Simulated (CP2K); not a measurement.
# C2F6S (bis(trifluoromethyl) sulfide): PM3

What is the vertical ionisation energy of C2F6S (bis(trifluoromethyl) sulfide) at PM3? 

The results are computed with CP2K 2026.2.

4 further runs of the same task are left out: 4 set aside as unsound or not needed.

### Step 1. The structure to begin with

C2F6S has 9 atoms, charge 0, and is taken as a singlet. As SMILES, `FC(F)(F)SC(F)(F)F`. The coordinates come from a GFN2-xTB relaxation.

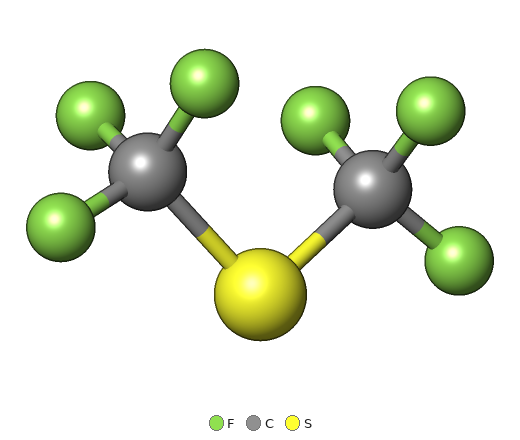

Viewed from a chosen angle; fluorine green, carbon grey, sulfur yellow.

### Step 2. The energy at PM3

File molecule.xyz:

```xyz
9

F      1.471260    -0.713350     0.857420
C      1.201350    -0.571750    -0.431880
F      0.537020    -1.645660    -0.831910
F      2.341530    -0.512500    -1.096650
S      0.255980     0.983610    -0.767940
C     -1.177020     0.664650     0.359270
F     -1.773550    -0.484970     0.081990
F     -2.051620     1.642450     0.199600
F     -0.804950     0.637540     1.630100
```

File calc.inp:

```
&GLOBAL
    PROJECT calc
    RUN_TYPE ENERGY
    PRINT_LEVEL MEDIUM
&END

&FORCE_EVAL
    METHOD QS
    &DFT
        &QS
            METHOD PM3
            EPS_DEFAULT 1.0E-10
            &SE
                &COULOMB
                    CUTOFF [angstrom] 50
                    RC_RANGE [angstrom] 0
                &END
                &EXCHANGE
                    CUTOFF [angstrom] 50
                    RC_RANGE [angstrom] 0
                &END
            &END
        &END
        &POISSON
            PERIODIC NONE
            POISSON_SOLVER ANALYTIC
        &END
        &SCF
            SCF_GUESS ATOMIC
            EPS_SCF 1.0E-06
            MAX_SCF 40
            &OT
                MINIMIZER DIIS
                PRECONDITIONER FULL_ALL
            &END
            &OUTER_SCF
                EPS_SCF 1.0E-06
                MAX_SCF 8
            &END
        &END
        &PRINT
            &MOMENTS
                PERIODIC F
                REFERENCE COM
                MAX_MOMENT 1
            &END
            &MO_CUBES
                NLUMO 5
                NHOMO -1
                WRITE_CUBE F
            &END
            &HIRSHFELD OFF
            &END
        &END
    &END
    &SUBSYS
        &CELL
            ABC 20.4 19.3 18.7
            PERIODIC NONE
        &END
        &TOPOLOGY
            COORD_FILE_NAME molecule.xyz
            COORD_FILE_FORMAT XYZ
            &CENTER_COORDINATES
            &END
        &END
    &END
&END
```

Run with:

```sh
$ OMP_NUM_THREADS=1 cp2k.psmp calc.inp > calc.out
```

Log:

```text
CP2K| version string:                                       CP2K version 2026.2
[...]
 GLOBAL| Method name                                                        CP2K
[...]
 GLOBAL| Run type                                                         ENERGY
[...]
                             - Atoms:                                          9
[...]
                             - Spherical basis functions:                     36
[...]
 Number of electrons:                                                         56
[...]
     1 OT DIIS     0.15E+00    0.0     0.24683261      -106.2976926507 -1.06E+02
[...]
     6 OT DIIS     0.15E+00    0.0     0.00000076      -112.6310636395 -2.13E-09
  *** SCF run converged in     6 steps ***
  Core-core repulsion energy [eV]:                           6859.80742676686259
  Core Hamiltonian energy [eV]:                             -5253.33532585776084
  Two-electron integral energy [eV]:                        -9342.63841555298677
  Electronic energy [eV]:                                   -9924.65453363425513
  Total energy [eV]:                                        -3064.84710686739163
  Atomic reference energy [eV]:                              3053.63183335112626
  Heat of formation [kcal/mol]:                              -258.63037186091049
[...]
 SE_DIPOLE| Moment [Debye]         -0.05524127      -0.20903111       0.16466942
 SE_DIPOLE| Derivative [a.u.]       0.00000000       0.00000000       0.00000000
 *** WARNING in qs_scf_post_se.F:140 :: Printing of MO cube files not ***
 *** implemented for Semi-Empirical method.                           ***
 ENERGY| Total FORCE_EVAL ( QS ) energy [hartree]           -112.631063639527071
[...]
```

Run time: 0.97 s. Hardware: 1 thread of Arm Neoverse N1, shared host; peak memory 0.14 GiB.

### Step 3. The doublet cation at the same level

molecule.xyz is that of step 2.

File job.inp:

```
&force_eval
    method Quickstep
    &dft
        charge 1
        multiplicity 2
        uks T
        &qs
            method PM3
            eps_default 1.0E-10
            &se
                &coulomb
                    cutoff [angstrom] 50
                    rc_range [angstrom] 0
                &end coulomb
                &exchange
                    cutoff [angstrom] 50
                    rc_range [angstrom] 0
                &end exchange
            &end se
        &end qs
        &poisson
            periodic NONE
            poisson_solver ANALYTIC
        &end poisson
        &scf
            scf_guess ATOMIC
            eps_scf 1.0E-06
            max_scf 150
            added_mos 4
            &diagonalization
                algorithm STANDARD
            &end diagonalization
            &mixing
                method DIRECT_P_MIXING
                alpha 0.4
            &end mixing
        &end scf
        &print
            &moments
                periodic F
                reference COM
                max_moment 1
            &end moments
            &mo ON
                energies T
                occupation_numbers T
                ndigits 6
                &each
                    qs_scf 0
                &end each
                add_last NUMERIC
            &end mo
            &hirshfeld OFF
            &end hirshfeld
        &end print
    &end dft
    &subsys
        &cell
            abc 20.4 19.3 18.7
            periodic NONE
        &end cell
        &topology
            coord_file_name molecule.xyz
            coord_file_format XYZ
            &center_coordinates
            &end center_coordinates
        &end topology
    &end subsys
&end force_eval
&global
    project job
    run_type ENERGY
    print_level MEDIUM
&end global
```

Run with:

```sh
$ OMP_NUM_THREADS=1 cp2k.psmp -i job.inp -o job.out
```

Log:

```text
CP2K| version string:                                       CP2K version 2026.2
[...]
 GLOBAL| Method name                                                        CP2K
[...]
 GLOBAL| Run type                                                         ENERGY
[...]
                             - Atoms:                                          9
[...]
                             - Spherical basis functions:                     36
[...]
 Number of electrons:                                                         28
[...]
     1 P_Mix/Diag. 0.40E+00    0.0     0.54212323      -104.9909700505 -1.05E+02
[...]
    16 DIIS/Diag.  0.14E-06    0.0     0.00000065      -112.2281329602 -1.94E-11
  *** SCF run converged in    16 steps ***
  Core-core repulsion energy [eV]:                           6859.80742676686259
  Core Hamiltonian energy [eV]:                             -5191.32572768946375
  Two-electron integral energy [eV]:                        -9444.72900912375007
  Electronic energy [eV]:                                   -9913.69023225133787
  Total energy [eV]:                                        -3053.88280548447619
  Atomic reference energy [eV]:                              3053.63183335112626
  Heat of formation [kcal/mol]:                                -5.78755534414240
[...]
 SE_DIPOLE| Moment [Debye]         -0.80859426      -3.10262640       2.42254020
 SE_DIPOLE| Derivative [a.u.]       0.00000000       0.00000000       0.00000000
 ENERGY| Total FORCE_EVAL ( QS ) energy [hartree]           -112.228132960193989
[...]
```

Run time: 0.51 s. Hardware: 1 thread of Arm Neoverse N1, shared host; peak memory 0.14 GiB.

### Step 4. What came out

Level: PM3.

| quantity | value |
| --- | --- |
| singlet C2F6S: total energy | -112.63106 Eh |
| singlet C2F6S: dipole moment | 0.27 D |
| singlet C2F6S: heat of formation | -258.6 kcal/mol |
| doublet cation: total energy | -112.22813 Eh |
| doublet cation: HOMO energy (highest over α and β) | -18.47 eV |
| doublet cation: LUMO energy (lowest over α and β) | -10.57 eV |
| doublet cation: heat of formation | -5.8 kcal/mol |
| vertical ionisation energy (to the doublet cation) | 10.964 eV |

What this shows: The vertical ionisation energy comes to 10.96 eV (253 kcal/mol).
